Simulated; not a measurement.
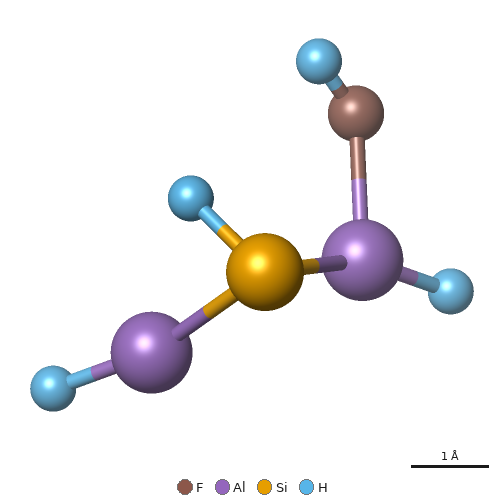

Ball-and-stick drawing of a structure.

The species has charge +1 and is a spin singlet. Computed geometry: PBE0-D4/def2-TZVP optimisation. No frequency run is at hand to confirm it as a minimum.

Give the formula.

Al2FH4Si(+), 8 atoms: 2 aluminium, 1 fluorine, 4 hydrogen and 1 silicon.

What is the point group of this geometry?

C1.

Count the bonded pairs by element.

2 Al–Si, 2 Al–H, 1 Al–F, 1 F–H, 1 Si–H. Sticks follow a distance rule.

The PBE0-D4/def2-TZVP run behind this (8 atoms in its input) took 27 s on 2 threads of Intel Xeon 6975P-C. The host was shared with other jobs. The program was a development build.
